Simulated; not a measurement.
## Geometry relaxation, with input and output: C2H4B2

C2H4B2, computed with RKS PBE-D4/6-31G*.

It belongs to a series of runs on one base structure; here: end point A relaxed. Figures and captions count atoms from 1; the log counts them from 0 in places.

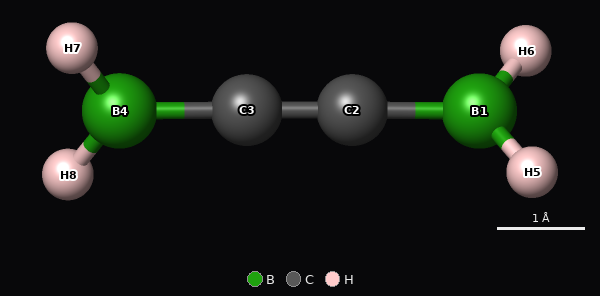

The structure as given in the input (ball-and-stick view, seen at a tilt; atoms are numbered from 1 in the order of the input).

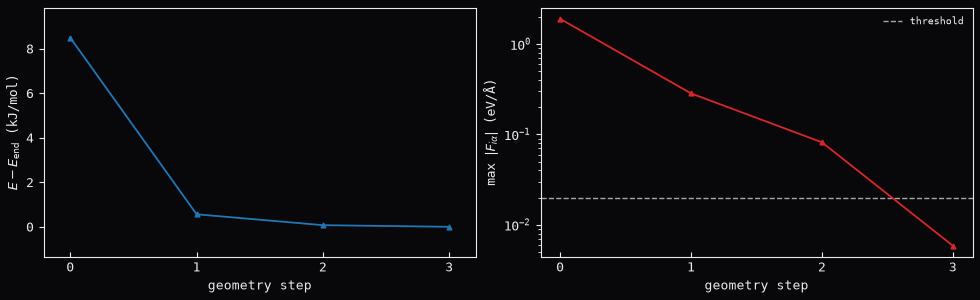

Progress of the relaxation, step by step (the first geometry is step 0 here and step 1 in the log).

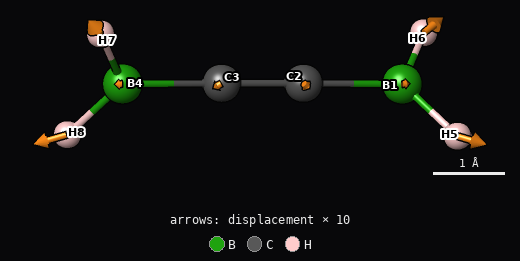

The starting structure with the displacements as orange arrows, magnified 10 times (ball-and-stick view, seen at a tilt). The two geometries are laid on each other by the best rigid fit. After 3 geometry steps the energy has fallen by 8.49 kJ/mol. The largest force component goes from 1.9 to 0.0059 eV/Å. The largest move after the best rigid fit is that of H8, 0.053 Å. Largest moves by element: H 0.053 Å, C 0.016 Å, B 0.013 Å. Distances before and after: B1–H5 1.170 → 1.205 Å, C2–C3 1.227 → 1.252 Å. (Atoms are counted from 1 in the order of the input.)

The input and output of the run follow.

## Input file
```yaml
crystal:
  periodic: [false, false, false]
  atoms:
    - { symbol: B, position_ang: [-0.77696, 1.88619, -0.47373] }
    - { symbol: C, position_ang: [-0.21746, 0.55819, -0.13313] }
    - { symbol: C, position_ang: [0.23805, -0.54704, 0.14354] }
    - { symbol: B, position_ang: [0.77784, -1.88593, 0.47339] }
    - { symbol: H, position_ang: [-0.64156, 2.30968, -1.55579] }
    - { symbol: H, position_ang: [-1.35226, 2.49576, 0.34176] }
    - { symbol: H, position_ang: [1.8662, -1.98766, 0.89172] }
    - { symbol: H, position_ang: [0.10615, -2.8292, 0.31225] }
basis:
  gaussian: { orbitals: "6-31G*" }
hamiltonian:
  xc: pbe
  dispersion: d4
relax:
  f_tol: 0.02
  max_steps: 50
```

Launch command:
```bash
dft run input.yaml --threads 1 --pin off --max-ram 2048MiB --backend cpu --events-out ev --progress --plain --runs-dir out
```

## Log
```
The last accepted step is kept in [file] (removed where the run ends without a failure and the disk answers)
Engine: dft, x86_64-unknown-linux-gnu
Functional definition: PBE
  parameter kappa = 0.804
  parameter beta = 0.06672455060314922
  exchange = pbe_x(kappa = kappa, mu = beta*pi^2/3)
  correlation = pbe_c(beta = beta)
784 factors; their error is unknown
mean field evaluation 1: about -3479.9298 eV, gradient 3.6e1 eV
mean field evaluation 2: about -3472.4574 eV, gradient 6.1e1 eV
mean field evaluation 4: about -3483.9558 eV, gradient 1.6e0 eV
mean field evaluation 8: about -3483.9646 eV, gradient 1.6e-1 eV
mean field evaluation 16: about -3483.9109 eV, gradient 8.8e-6 eV
mean field -3483.91089315 eV, -128.0313638436 hartree, gradient 8.9e-6 eV, S^2 0.000000; 0 other end points of the search recorded, 0 dependent functions left out
the calculation of the forces begins
reference -3483.91092083 eV, -128.0313648610 hartree; 13, 13 occupied and 55, 55 virtual orbitals, 784 factors
relax step   1: F+E_penalty+E_count = -3484.02316170 eV  Δ(F+E_penalty+E_count) = +0.000e0 eV  max|allowed force component| = 1.904e0 eV/Å  Δτ_max = 0.0000 Å  (25 SCF iters, accepted)
these checks for a lower state are left out or cut short: starts, cluster_reference, orbital_swaps, neighbouring_geometries, increment
784 factors; their error is unknown
mean field -3483.99381039 eV, -128.0344109958 hartree, gradient 1.3e-5 eV, S^2 0.000000; 0 other end points of the search recorded, 0 dependent functions left out
the calculation of the forces begins
reference -3483.99383826 eV, -128.0344120203 hartree; 13, 13 occupied and 55, 55 virtual orbitals, 784 factors
relax step   2: F+E_penalty+E_count = -3484.10535077 eV  Δ(F+E_penalty+E_count) = -8.219e-2 eV  max|allowed force component| = 2.847e-1 eV/Å  Δτ_max = 0.0365 Å  (27 SCF iters, accepted)
these checks for a lower state are left out or cut short: starts, cluster_reference, orbital_swaps, neighbouring_geometries, increment
784 factors; their error is unknown
mean field -3483.99897008 eV, -128.0346006112 hartree, gradient 1.2e-5 eV, S^2 0.000000; 0 other end points of the search recorded, 0 dependent functions left out
the calculation of the forces begins
reference -3483.99899803 eV, -128.0346016384 hartree; 13, 13 occupied and 55, 55 virtual orbitals, 784 factors
relax step   3: F+E_penalty+E_count = -3484.11041607 eV  Δ(F+E_penalty+E_count) = -5.065e-3 eV  max|allowed force component| = 8.184e-2 eV/Å  Δτ_max = 0.0126 Å  (28 SCF iters, accepted)
these checks for a lower state are left out or cut short: starts, cluster_reference, orbital_swaps, neighbouring_geometries, increment
784 factors; their error is unknown
mean field evaluation 32: about -3484.0524 eV, gradient 4.6e-1 eV
mean field -3483.99973647 eV, -128.0346287753 hartree, gradient 1.2e-5 eV, S^2 0.000000; 0 other end points of the search recorded, 0 dependent functions left out
the calculation of the forces begins
reference -3483.99976442 eV, -128.0346298025 hartree; 13, 13 occupied and 55, 55 virtual orbitals, 784 factors
relax step   4: F+E_penalty+E_count = -3484.11119196 eV  Δ(F+E_penalty+E_count) = -7.759e-4 eV  max|allowed force component| = 5.865e-3 eV/Å  Δτ_max = 0.0096 Å  (28 SCF iters, accepted)
784 factors; their error is unknown
mean field -3483.99973647 eV, -128.0346287753 hartree, gradient 1.2e-5 eV, S^2 0.000000; 1 other end points of the search recorded, 0 dependent functions left out
the calculation of the forces begins
reference -3483.99976442 eV, -128.0346298025 hartree; 13, 13 occupied and 55, 55 virtual orbitals, 784 factors
Total energy: -3484.11121991 eV, -128.0387257162 hartree
Atom 0 at    -0.780970     1.898092    -0.476415 Å, force     0.000077    -0.000783    -0.000360 eV/Å
Atom 1 at    -0.229520     0.565096    -0.140791 Å, force    -0.003714     0.005075    -0.001494 eV/Å
Atom 2 at     0.234135    -0.562863     0.142120 Å, force     0.002138    -0.005865     0.001335 eV/Å
Atom 3 at     0.781133    -1.898013     0.476478 Å, force    -0.000418     0.000648     0.000059 eV/Å
Atom 4 at    -0.640953     2.345370    -1.586110 Å, force     0.002233    -0.001745    -0.000838 eV/Å
Atom 5 at    -1.369943     2.534018     0.360117 Å, force     0.000873    -0.001832     0.002438 eV/Å
Atom 6 at     1.901710    -1.999794     0.906579 Å, force     0.000714     0.003594    -0.000364 eV/Å
Atom 7 at     0.104409    -2.881916     0.318032 Å, force    -0.001902     0.000909    -0.000777 eV/Å
Dipole moment:    -0.000004    -0.000003    -0.000002 e Å
```

## Trajectory as extended XYZ (Å, eV, eV/Å), 4 frames, from step=1 to step=4
```
8
Properties=species:S:1:pos:R:3:forces:R:3 step=1 energy=-3484.02316
B    -0.7770    1.8862   -0.4737    0.3010  -0.7165   0.1811
C    -0.2175    0.5582   -0.1331   -0.7788   1.9002  -0.4856
C     0.2381   -0.5470    0.1435    0.7790  -1.9044   0.4765
B     0.7778   -1.8859    0.4734   -0.2603   0.7357  -0.1623
H    -0.6416    2.3097   -1.5558    0.0917   0.3455  -0.8066
H    -1.3523    2.4958    0.3418   -0.4416   0.4920   0.6028
H     1.8662   -1.9877    0.8917    0.8008  -0.1010   0.3077
H     0.1061   -2.8292    0.3123   -0.4918  -0.7515  -0.1136
8
Properties=species:S:1:pos:R:3:forces:R:3 step=2 energy=-3484.10535
B    -0.7847    1.8972   -0.4777    0.1477  -0.2637   0.0825
C    -0.2242    0.5671   -0.1367   -0.0850   0.1783  -0.0549
C     0.2401   -0.5582    0.1460    0.0663  -0.1880   0.0508
B     0.7823   -1.8981    0.4783   -0.0980   0.2847  -0.0818
H    -0.6420    2.3353   -1.5793    0.0138   0.0988  -0.2305
H    -1.3676    2.5251    0.3538   -0.1352   0.1396   0.1635
H     1.8939   -2.0030    0.9017    0.2253  -0.0322   0.0937
H     0.1022   -2.8655    0.3138   -0.1348  -0.2177  -0.0234
8
Properties=species:S:1:pos:R:3:forces:R:3 step=3 energy=-3484.11042
B    -0.7753    1.9021   -0.4741   -0.0629  -0.0818  -0.0128
C    -0.2216    0.5692   -0.1372    0.0122   0.0371  -0.0045
C     0.2409   -0.5597    0.1434    0.0137  -0.0285  -0.0073
B     0.7833   -1.8991    0.4725   -0.0365   0.0476   0.0384
H    -0.6472    2.3397   -1.5888    0.0267   0.0222   0.0064
H    -1.3779    2.5297    0.3586    0.0259   0.0223   0.0093
H     1.9008   -2.0054    0.9085    0.0119  -0.0064  -0.0144
H     0.0970   -2.8765    0.3171    0.0090  -0.0124  -0.0151
8
Properties=species:S:1:pos:R:3:forces:R:3 step=4 energy=-3484.11119
B    -0.7810    1.8981   -0.4764    0.0001  -0.0008  -0.0004
C    -0.2295    0.5651   -0.1408   -0.0037   0.0051  -0.0015
C     0.2341   -0.5629    0.1421    0.0021  -0.0059   0.0013
B     0.7811   -1.8980    0.4765   -0.0004   0.0006   0.0001
H    -0.6410    2.3454   -1.5861    0.0022  -0.0017  -0.0008
H    -1.3699    2.5340    0.3601    0.0009  -0.0018   0.0024
H     1.9017   -1.9998    0.9066    0.0007   0.0036  -0.0004
H     0.1044   -2.8819    0.3180   -0.0019   0.0009  -0.0008
```

## Key numbers

| quantity | value |
| --- | --- |
| outcome | converged |
| total energy | −3484.1112 eV |
| mean-field energy | −3483.9998 eV |
| largest force (length of the vector) at the end | 0.006 eV/Å |
| hardware | 1 thread of Intel Xeon @ 2.70GHz, 189 GiB of memory available, shared host |
| wall time | 7.5 s |
| peak memory | 0.12 GiB |
